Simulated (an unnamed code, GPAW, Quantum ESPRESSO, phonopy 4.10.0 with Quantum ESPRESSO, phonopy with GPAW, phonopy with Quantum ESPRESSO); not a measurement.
## Rb3HSe (Pm-3m): modes at Γ in several programs

Is this structure of Rb3HSe (Pm-3m) stable at the zone centre, and do the programs agree?

Method: DFT PBE, scalar-relativistic, plane waves, JTH PAW pseudopotentials (first level), in Quantum ESPRESSO 7.5.

The structure was built from a prototype and need not be the compound's stable phase.

## Step 1: Starting point

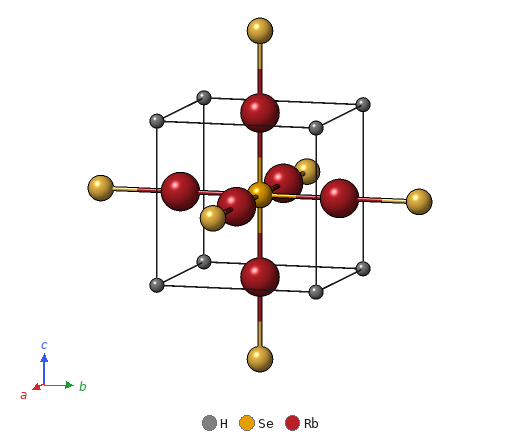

The cell as given, slightly off an axis (hydrogen grey, selenium orange, rubidium red). Some periodic images of atoms are drawn too.

As a file:

```cif
data_structure
_symmetry_space_group_name_H-M 'P 1'
_symmetry_Int_Tables_number 1
_cell_length_a 6.6500
_cell_length_b 6.6500
_cell_length_c 6.6500
_cell_angle_alpha 90.000
_cell_angle_beta 90.000
_cell_angle_gamma 90.000
_cell_volume 294.08
loop_
_atom_site_label
_atom_site_type_symbol
_atom_site_fract_x
_atom_site_fract_y
_atom_site_fract_z
_atom_site_occupancy
H1 H 0.00000 0.00000 0.00000 1
Se2 Se 0.50000 0.50000 0.50000 1
Rb3 Rb 0.50000 0.50000 0.00000 1
Rb4 Rb 0.50000 0.00000 0.50000 1
Rb5 Rb 0.00000 0.50000 0.50000 1
```

## Step 2: A first look

A cheap run with smearing and empty bands tells whether the crystal has a gap, which sets the smearing width and the k meshes later on.

This step: DFT PBE, scalar-relativistic, plane waves, PAW; PAW set soft_1 (unnamed code).

Contents of input.yaml:

```yaml
crystal:
  lattice:
    - [6.65, 0.0, 0.0]
    - [0.0, 6.65, 0.0]
    - [0.0, 0.0, 6.65]
  atoms:
    - { symbol: H, position: [0.0, 0.0, 0.0] }
    - { symbol: Se, position: [0.5, 0.5, 0.5] }
    - { symbol: Rb, position: [0.5, 0.5, 0.0] }
    - { symbol: Rb, position: [0.5, 0.0, 0.5] }
    - { symbol: Rb, position: [0.0, 0.5, 0.5] }
kpoints:
  mp_grid: { grid: [4, 4, 4] }
hamiltonian:
  xc: pbe
  pseudopotentials: { kind: paw, paw: { folder: soft_1 } }
scf:
  occupations: { method: gaussian, width: 0.1 }
output:
  forces: true
  stress: true
  eigenvalues: true
```

Started as:

```sh
$ dft run input.yaml --threads 4 --pin off --max-ram 9216MiB --backend cpu --events-out ev --progress --plain --runs-dir out
```

Numbers of over 12 decimals in the logs are rounded to 6 here.

Output:

```text
Engine: dft, aarch64-unknown-linux-gnu
Pseudopotentials: kind: paw
Pseudopotential: H, paw, valence charge 1, recommended cutoff 420 eV (normal), soft_1/H.paw
Pseudopotential: Se, paw, valence charge 16, recommended cutoff 420 eV (normal), soft_1/Se.paw
Pseudopotential: Rb, paw, valence charge 9, recommended cutoff 420 eV (normal), soft_1/Rb.paw
Functional definition: PBE
  parameter kappa = 0.804
  parameter beta = 0.066725
  exchange = pbe_x(kappa = kappa, mu = beta*pi^2/3)
  correlation = pbe_c(beta = beta)
Crystal: 5 atoms, lattice volume = 294.080 Å³
Basis set: ecut = 420 eV, 5743 PW (Γ), exchange–correlation on 90×90×90 points (8 copies of the dense FFT grid, shifted against one another)
Bands: 27, of which v1, the nominal top of the filled ones, is band 22 counted from 1 (21 counted from 0)
Symmetry: 48 space group operations
Space group: Pm-3m (ITA 221), of the structure as read, at distance tolerance 6.7e-5 Å
[...]
Σ components = -15289.197015   (vs F -15289.197015, Δ=0.00e0)
--- Forces (eV/Å), atoms counted from 1 ---
  atom   1  H     -0.00000000     0.00000000    -0.00000000
  atom   2  Se     0.00000000    -0.00000000    -0.00000000
  atom   3  Rb    -0.00000000    -0.00000000    -0.00000000
  atom   4  Rb    -0.00000000     0.00000000    -0.00000000
  atom   5  Rb     0.00000000    -0.00000000    -0.00000000
  max |Σ_I F_I| component: 4.73e-30 eV/Å
--- Stress (GPa, compression-positive) ---
       -0.375947       0.000000       0.000000
        0.000000      -0.375947       0.000000
        0.000000       0.000000      -0.375947
  P = ⅓ Tr σ = -0.3759 GPa (-3.759 kbar)
--- Band table (eV; the first three rows and the last of 10) ---
  k-point 0: bands = [... 18 lower, 0.4838, 0.5548, 0.5548, 0.5548, 2.9537, 4.1022, 4.1022, 4.7809]
  k-point 1: bands = [... 18 lower, 0.1227, 0.5265, 0.5265, 0.6951, 2.8513, 3.9645, 4.3932, 4.7137]
  k-point 2: bands = [... 18 lower, -0.1710, 0.4991, 0.4991, 0.8340, 2.6203, 4.0396, 4.6607, 4.6607]
  k-point 9: bands = [... 18 lower, -0.2201, -0.2201, -0.2201, 0.8761, 4.1303, 4.1303, 4.1303, 4.7075]
[key lines of the parts left out:]
SCF converged after 10 iterations
Free energy (F): -15289.197015 eV
Fermi energy:    1.746621 eV
```

Run time: 1.2 s. Hardware: 4 threads of Arm Neoverse V2, shared host; peak memory 0.55 GiB; 4.5 s of CPU time.

Numbers from this step:

```
pressure          : -0.3759 GPa
gap on the k-mesh : 1.744 eV
volume per atom   : 58.82 Å³
```

A gap of 1.7 eV opens on this mesh, so the crystal is taken as an insulator; the start stands at -0.38 GPa.

## Step 3: Relaxing the cell, Quantum ESPRESSO PBE

A level has its own equilibrium cell, which is sought here; levels that aren't relaxed below take the first one's cell. Plane waves with JTH PAW potentials: the basis doesn't move with the atoms and converges with the cutoff.

This step: DFT PBE, scalar-relativistic, plane waves, JTH PAW pseudopotentials (Quantum ESPRESSO 7.5).

Contents of relax.py:

```python
import os
import numpy as np
from ase.io import read, write
from ase.calculators.espresso import Espresso, EspressoProfile
from ase.constraints import FixSymmetry
from ase.optimize import BFGS
from ase.filters import FrechetCellFilter

def calculator(label):
    return Espresso(profile=EspressoProfile(command='mpirun -n 4 pw.x -nk 4', pseudo_dir=os.path.abspath('pseudo')), directory=label,
                    pseudopotentials={'H': 'H.upf', 'Se': 'Se.upf', 'Rb': 'Rb.upf'}, kpts=(4, 4, 4),
                    input_data=dict(ecutwfc=54.0, ecutrho=270.0, occupations='smearing', smearing='gaussian', degauss=0.002, conv_thr=1e-10,
                                    mixing_beta=0.7, electron_maxstep=200, tprnfor=True, tstress=True, disk_io='none'))

atoms = read('POSCAR')
atoms.set_constraint(FixSymmetry(atoms, symprec=1e-3))
atoms.calc = calculator('relax')
opt = BFGS(FrechetCellFilter(atoms), trajectory='relax.traj')
if not opt.run(fmax=0.002, steps=80):
    raise RuntimeError('relaxation not converged')
print('cell', atoms.cell.cellpar().round(4), 'volume per atom', round(atoms.get_volume() / len(atoms), 4))
```

Contents of POSCAR:

```
H  Se Rb
 1.0000000000000000
     6.6500000000000004    0.0000000000000000    0.0000000000000000
     0.0000000000000000    6.6500000000000004    0.0000000000000000
     0.0000000000000000    0.0000000000000000    6.6500000000000004
 H   Se  Rb 
   1   1   3
Direct
  0.0000000000000000  0.0000000000000000  0.0000000000000000
  0.5000000000000000  0.5000000000000000  0.5000000000000000
  0.5000000000000000  0.5000000000000000  0.0000000000000000
  0.5000000000000000  0.0000000000000000  0.5000000000000000
  0.0000000000000000  0.5000000000000000  0.5000000000000000
```

Started as:

```sh
$ python relax.py
```

Output:

```text
[clock times left out]
Step          Energy          fmax
BFGS:    0   -12386.715121        0.096448
BFGS:    1   -12386.715852        0.093994
BFGS:    2   -12386.726277        0.003189
BFGS:    3   -12386.726280        0.000209
cell [ 6.5759  6.5759  6.5759 90.     90.     90.    ] volume per atom 56.8722
```

Step by step:

```
step  energy less that of the first step (eV)  volume (Å³)
   1                                   0.0000       294.08
   2                                  -0.0007       293.84
   3                                  -0.0112       284.68
   4                                  -0.0112       284.36
```

```
conventional cell, symmetrised  before  after  change
                         a (Å)   6.650  6.576  -1.1 %
                         b (Å)   6.650  6.576  -1.1 %
                         c (Å)   6.650  6.576  -1.1 %
              volume (Å³/atom)   58.82  56.87  -3.3 %
```

Final coordinates:

```
CELL_PARAMETERS angstrom
6.57592 0.00000 0.00000
0.00000 6.57592 0.00000
0.00000 0.00000 6.57592
ATOMIC_POSITIONS crystal
H 0.00000 0.00000 0.00000
Se 0.50000 0.50000 0.50000
Rb 0.50000 0.50000 0.00000
Rb 0.50000 0.00000 0.50000
Rb 0.00000 0.50000 0.50000
```

Numbers from this step:

| Item | Value |
| --- | --- |
| volume per atom | 56.87 Å³ |

The cutoff is raised for this step, since the stress converges more slowly than the forces and a low one would shrink the cell.

## Step 4: Displaced cells, Quantum ESPRESSO PBE (own cell)

At the zone centre all cells move alike, so single atoms of the unit cell are moved, by 0.02 Å along the few directions that symmetry leaves unlike.

Contents of forces.py:

```python
import os
import numpy as np
from ase.io import read, write
from ase.calculators.espresso import Espresso, EspressoProfile
from glob import glob

def calculator(label):
    return Espresso(profile=EspressoProfile(command='mpirun -n 4 pw.x -nk 4', pseudo_dir=os.path.abspath('pseudo')), directory=label,
                    pseudopotentials={'H': 'H.upf', 'Se': 'Se.upf', 'Rb': 'Rb.upf'}, kpts=(4, 4, 4),
                    input_data=dict(ecutwfc=40.0, ecutrho=200.0, occupations='smearing', smearing='gaussian', degauss=0.002, conv_thr=1e-10,
                                    mixing_beta=0.7, electron_maxstep=200, tprnfor=True, tstress=False, disk_io='none'))

forces = []
for name in sorted(glob('POSCAR-*')):
    atoms = read(name, format='vasp')
    atoms.calc = calculator(name.replace('POSCAR', 'disp'))
    forces.append(atoms.get_forces())
    print(name, 'energy', round(atoms.get_potential_energy(), 6), 'eV  largest force', round(float(abs(forces[-1]).max()), 5), 'eV/A', flush=True)
np.save('forces.npy', np.array(forces))
```

Contents of POSCAR:

```
H  Se Rb
 1.0000000000000000
     6.5759236999999970    0.0000000000000000    0.0000000000000000
     0.0000000000000000    6.5759236999999970    0.0000000000000000
     0.0000000000000000    0.0000000000000000    6.5759236999999970
 H   Se  Rb 
   1   1   3
Direct
  0.0000000000000000  0.0000000000000000  0.0000000000000000
  0.4999999999999999  0.4999999999999999  0.4999999999999999
  0.4999999999999999  0.4999999999999999  0.0000000000000000
  0.4999999999999999  0.0000000000000000  0.4999999999999999
  0.0000000000000000  0.4999999999999999  0.4999999999999999
```

Contents of displace.py:

```python
import phonopy
from phonopy.interface.calculator import read_crystal_structure, write_supercells_with_displacements

cell, info = read_crystal_structure('POSCAR', interface_mode='vasp')
ph = phonopy.Phonopy(cell, supercell_matrix=[1, 1, 1], primitive_matrix='P')
ph.generate_displacements(distance=0.02)
write_supercells_with_displacements('vasp', ph.supercell, ph.supercells_with_displacements)
ph.save('phonopy_disp.yaml')
print(len(ph.supercells_with_displacements), 'displaced supercells of', len(ph.supercell), 'atoms')
```

Started as:

```sh
$ python displace.py
$ python forces.py
```

Output:

```text
POSCAR-001 energy -12386.731267 eV  largest force 0.00541 eV/A
POSCAR-002 energy -12386.73069 eV  largest force 0.05446 eV/A
POSCAR-003 energy -12386.730908 eV  largest force 0.0452 eV/A
```

The largest force components lie between 0.0054 and 0.054 eV/Å. The forces are taken at 40 Ry, well under the cutoff of the relaxation, so they carry a larger basis error.

## Step 5: From forces to phonons, Quantum ESPRESSO PBE (own cell)

Forces over shifts give the constants, symmetry fills in the rest, and the drift of the forces is removed so that the acoustic modes vanish at Γ.

Contents of phonons.py:

```python
import numpy as np
import phonopy

ph = phonopy.load('phonopy_disp.yaml', produce_fc=False, is_nac=False)
f = np.load('forces.npy')
ph.forces = f - f.mean(axis=1, keepdims=True)
ph.produce_force_constants()
ph.symmetrize_force_constants()
ph.run_qpoints([[0, 0, 0]])
print('THz', np.round(ph.qpoints.frequencies[0], 3))
ph.set_irreps([0, 0, 0], degeneracy_tolerance=0.05)
ph.show_irreps()
```

Started as:

```sh
$ python phonons.py
```

Output:

```text
THz [-6.624 -6.624 -6.624 -0.324 -0.324 -0.324 -0.     0.     0.     2.217
  2.217  2.217  4.013  4.013  4.013]

-------------------------------
  Irreducible representations
-------------------------------
q-point: [0. 0. 0.]
Point group: m-3m
Point group at q-point: m-3m

Original rotation matrices:

     1         2         3         4         5         6
 --------  --------  --------  --------  --------  --------
  1  0  0  -1  0  0   0 -1  0   0  1  0  -1  0  0   1  0  0
  0  1  0   0 -1  0   1  0  0  -1  0  0   0 -1  0   0  1  0
  0  0  1   0  0 -1   0  0  1   0  0 -1   0  0  1   0  0 -1

     7         8         9        10        11        12
 --------  --------  --------  --------  --------  --------
  0  1  0   0 -1  0   1  0  0  -1  0  0   0 -1  0   0  1  0
 -1  0  0   1  0  0   0 -1  0   0  1  0  -1  0  0   1  0  0
  0  0  1   0  0 -1   0  0 -1   0  0  1   0  0 -1   0  0  1

    13        14        15        16        17        18
 --------  --------  --------  --------  --------  --------
 -1  0  0   1  0  0   0  1  0   0 -1  0   0  0  1   0  0 -1
  0  1  0   0 -1  0   1  0  0  -1  0  0   1  0  0  -1  0  0
  0  0 -1   0  0  1   0  0 -1   0  0  1   0  1  0   0 -1  0

    19        20        21        22        23        24
 --------  --------  --------  --------  --------  --------
  0  0  1   0  0 -1   0  0  1   0  0 -1   0  0  1   0  0 -1
  0 -1  0   0  1  0  -1  0  0   1  0  0   0  1  0   0 -1  0
  1  0  0  -1  0  0   0 -1  0   0  1  0  -1  0  0   1  0  0

    25        26        27        28        29        30
 --------  --------  --------  --------  --------  --------
  0  0 -1   0  0  1   0  0 -1   0  0  1   0  0 -1   0  0  1
  1  0  0  -1  0  0   0 -1  0   0  1  0  -1  0  0   1  0  0
  0 -1  0   0  1  0  -1  0  0   1  0  0   0  1  0   0 -1  0

    31        32        33        34        35        36
 --------  --------  --------  --------  --------  --------
  0  0 -1   0  0  1   0  1  0   0 -1  0   1  0  0  -1  0  0
[...]
37        38        39        40        41        42
 --------  --------  --------  --------  --------  --------
[...]
43        44        45        46        47        48
 --------  --------  --------  --------  --------  --------
[...]
Transformation matrix:

 1.000  0.000  0.000
 0.000  1.000  0.000
 0.000  0.000  1.000

Rotation matrices after transformation matrix:

     E         i        C4        S4       C4^2       sgh
 --------  --------  --------  --------  --------  --------
[...]
C4        S4       C4^2       sgh       C2        sgd
 --------  --------  --------  --------  --------  --------
[...]
C4^2       sgh       C2        sgd       C3        S6
 --------  --------  --------  --------  --------  --------
[...]
C2        sgd       C3        S6        C4        S4
 --------  --------  --------  --------  --------  --------
[...]
C3        S6        C2        sgd       C3        S6
 --------  --------  --------  --------  --------  --------
[...]
C4        S4        C3        S6        C4        S4
 --------  --------  --------  --------  --------  --------
[...]
0  1  0   0 -1  0   0  0  1   0  0 -1   0  0  1   0  0 -1
  1  0  0  -1  0  0   1  0  0  -1  0  0   0 -1  0   0  1  0

    C3        S6        C2        sgd       C3        S6
 --------  --------  --------  --------  --------  --------
  0 -1  0   0  1  0  -1  0  0   1  0  0   0 -1  0   0  1  0
  0  0  1   0  0 -1   0  0  1   0  0 -1   0  0 -1   0  0  1
 -1  0  0   1  0  0   0  1  0   0 -1  0   1  0  0  -1  0  0

    C2        sgd       C3        S6        C4        S4
 --------  --------  --------  --------  --------  --------
 -1  0  0   1  0  0   0  1  0   0 -1  0   1  0  0  -1  0  0
  0  0 -1   0  0  1   0  0 -1   0  0  1   0  0 -1   0  0  1
  0 -1  0   0  1  0  -1  0  0   1  0  0   0  1  0   0 -1  0

Character table:

  1 (  -6.624): T1u
    ( 3,   0.0) ( 3, 180.0) ( 1,   0.0) ( 1, 180.0) ( 1, 180.0) ( 1,   0.0)
    ( 1,   0.0) ( 1, 180.0) ( 1, 180.0) ( 1,   0.0) ( 1, 180.0) ( 1,   0.0)
    ( 1, 180.0) ( 1,   0.0) ( 1, 180.0) ( 1,   0.0) ( 0,   0.0) ( 0,   0.0)
    ( 1, 180.0) ( 1,   0.0) ( 0,   0.0) ( 0,   0.0) ( 1,   0.0) ( 1, 180.0)
    ( 0,   0.0) ( 0,   0.0) ( 1, 180.0) ( 1,   0.0) ( 0,   0.0) ( 0,   0.0)
    ( 1,   0.0) ( 1, 180.0) ( 0,   0.0) ( 0,   0.0) ( 1,   0.0) ( 1, 180.0)
    ( 0,   0.0) ( 0,   0.0) ( 1, 180.0) ( 1,   0.0) ( 0,   0.0) ( 0,   0.0)
    ( 1, 180.0) ( 1,   0.0) ( 0,   0.0) ( 0,   0.0) ( 1,   0.0) ( 1, 180.0)

  4 (  -0.324): T2u
    ( 3,   0.0) ( 3, 180.0) ( 1, 180.0) ( 1,   0.0) ( 1, 180.0) ( 1,   0.0)
    ( 1, 180.0) ( 1,   0.0) ( 1, 180.0) ( 1,   0.0) ( 1,   0.0) ( 1, 180.0)
    ( 1, 180.0) ( 1,   0.0) ( 1,   0.0) ( 1, 180.0) ( 0,   0.0) ( 0,   0.0)
    ( 1,   0.0) ( 1, 180.0) ( 0,   0.0) ( 0,   0.0) ( 1, 180.0) ( 1,   0.0)
    ( 0,   0.0) ( 0,   0.0) ( 1,   0.0) ( 1, 180.0) ( 0,   0.0) ( 0,   0.0)
    ( 1, 180.0) ( 1,   0.0) ( 0,   0.0) ( 0,   0.0) ( 1, 180.0) ( 1,   0.0)
    ( 0,   0.0) ( 0,   0.0) ( 1,   0.0) ( 1, 180.0) ( 0,   0.0) ( 0,   0.0)
    ( 1,   0.0) ( 1, 180.0) ( 0,   0.0) ( 0,   0.0) ( 1, 180.0) ( 1,   0.0)

  7 (  -0.000): T1u
[...]
10 (   2.217): T1u
[...]
13 (   4.013): T1u
    ( 3,   0.0) ( 3, 180.0) ( 1,   0.0) ( 1, 180.0) ( 1, 180.0) ( 1,   0.0)
    ( 1,   0.0) ( 1, 180.0) ( 1, 180.0) ( 1,   0.0) ( 1, 180.0) ( 1,   0.0)
    ( 1, 180.0) ( 1,   0.0) ( 1, 180.0) ( 1,   0.0) ( 0,   0.0) ( 0,   0.0)
    ( 1, 180.0) ( 1,   0.0) ( 0,   0.0) ( 0,   0.0) ( 1,   0.0) ( 1, 180.0)
    ( 0,   0.0) ( 0,   0.0) ( 1, 180.0) ( 1,   0.0) ( 0,   0.0) ( 0,   0.0)
    ( 1,   0.0) ( 1, 180.0) ( 0,   0.0) ( 0,   0.0) ( 1,   0.0) ( 1, 180.0)
    ( 0,   0.0) ( 0,   0.0) ( 1, 180.0) ( 1,   0.0) ( 0,   0.0) ( 0,   0.0)
    ( 1, 180.0) ( 1,   0.0) ( 0,   0.0) ( 0,   0.0) ( 1,   0.0) ( 1, 180.0)
```

Numbers from this step:

```yaml
highest_optical_zone_centre_mode_no_lo_to_term: 133.8 cm⁻¹
lowest_optical_zone_centre_mode: -221.0 cm⁻¹
```

No LO-TO term; unit eigenvectors of the mass-weighted matrix. The modes at Γ (shares of kinetic energy by element, %) (negative means imaginary):

```
mode  frequency (cm⁻¹)  symmetry  H %  Se %  Rb %
   1            -221.0       T1u   94     1     5
   2            -221.0       T1u   94     1     5
   3            -221.0       T1u   94     1     5
   4             -10.8       T2u    0     0   100
   5             -10.8       T2u    0     0   100
   6             -10.8       T2u    0     0   100
   7               0.0       T1u    0    23    76
   8               0.0       T1u    0    23    76
   9               0.0       T1u    0    23    76
  10              73.9       T1u    6    27    67
  11              73.9       T1u    6    27    67
  12              73.9       T1u    6    27    67
  13             133.8       T1u    0    48    52
  14             133.8       T1u    0    48    52
  15             133.8       T1u    0    48    52
```

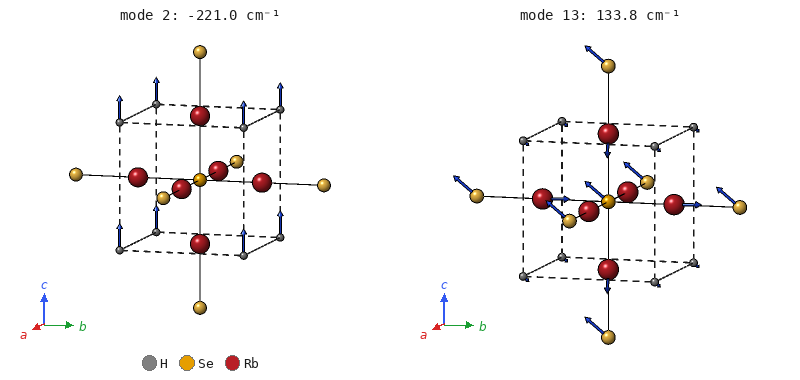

Displacement patterns of modes 2 and 13 at Γ; arrows are exaggerated. Some periodic images of atoms are drawn too.

The lowest optical mode at Γ is imaginary, 221i cm⁻¹.

## Step 6: The level's own cell, GPAW PBE

A level has its own equilibrium cell, which is sought here; levels that aren't relaxed below take the first one's cell. Plane waves don't move with the atoms and converge with the cutoff; the PAW setups add fixed atomic parts.

This step: DFT PBE, scalar-relativistic, plane waves, GPAW PAW setups (GPAW 26.7.0).

Contents of relax.py:

```python
import os
import numpy as np
from ase.io import read, write
from gpaw import GPAW, PW, FermiDirac
from ase.constraints import FixSymmetry
from ase.optimize import BFGS
from ase.filters import FrechetCellFilter

def calculator(label):
    return GPAW(mode=PW(850), xc='PBE', kpts={'size': (4, 4, 4), 'gamma': True}, occupations=FermiDirac(0.01),
                convergence={'forces': 1e-4, 'density': 1e-7}, maxiter=200, txt=label + '.txt')

atoms = read('POSCAR')
atoms.set_constraint(FixSymmetry(atoms, symprec=1e-3))
atoms.calc = calculator('relax')
opt = BFGS(FrechetCellFilter(atoms), trajectory='relax.traj')
if not opt.run(fmax=0.002, steps=80):
    raise RuntimeError('relaxation not converged')
print('cell', atoms.cell.cellpar().round(4), 'volume per atom', round(atoms.get_volume() / len(atoms), 4))
```

POSCAR is that of step 4.

Started as:

```sh
$ mpirun -n 4 gpaw python relax.py
```

Output:

```text
[clock times left out]
Step          Energy          fmax
BFGS:    0      -11.751989        0.038288
BFGS:    1      -11.752051        0.037305
BFGS:    2      -11.753091        0.000368
cell [ 6.548  6.548  6.548 90.    90.    90.   ] volume per atom 56.1505
cell [ 6.548  6.548  6.548 90.    90.    90.   ] volume per atom 56.1505
cell [ 6.548  6.548  6.548 90.    90.    90.   ] volume per atom 56.1505
cell [ 6.548  6.548  6.548 90.    90.    90.   ] volume per atom 56.1505
```

Relaxation path:

```
step  energy less that of the first step (eV)  volume (Å³)
   1                                   0.0000       284.36
   2                                  -0.0001       284.27
   3                                  -0.0011       280.75
```

```
conventional cell, symmetrised  before  after  change
                         a (Å)   6.576  6.548  -0.4 %
                         b (Å)   6.576  6.548  -0.4 %
                         c (Å)   6.576  6.548  -0.4 %
              volume (Å³/atom)   56.87  56.15  -1.3 %
```

The relaxed structure:

```xyz
5
Lattice="6.5480 0.0000 0.0000 0.0000 6.5480 0.0000 0.0000 0.0000 6.5480" Properties=species:S:1:pos:R:3 pbc="T T T"
H     0.0000    0.0000    0.0000
Se    3.2740    3.2740    3.2740
Rb    3.2740    3.2740    0.0000
Rb    3.2740    0.0000    3.2740
Rb    0.0000    3.2740    3.2740
```

Numbers from this step:

```yaml
volume_per_atom: 56.15 Å³
```

Its volume is 1.3 % below that of the first level. The cutoff is raised for this step, since the stress converges more slowly than the forces and a low one would shrink the cell.

(Continued in part 2 of 2.)

[Host names and launcher messages were left out of these logs when they were recorded.]

[Logs are printed without paths, hosts, clocks, repeated set-up lines and the standing remarks that a program may print on its own settings, such as how far it seeks lower states.]

[Hosts, paths, dates, database ids (printed as entryN), source tags and the programs' standing remarks are cut or masked in the printed files.]
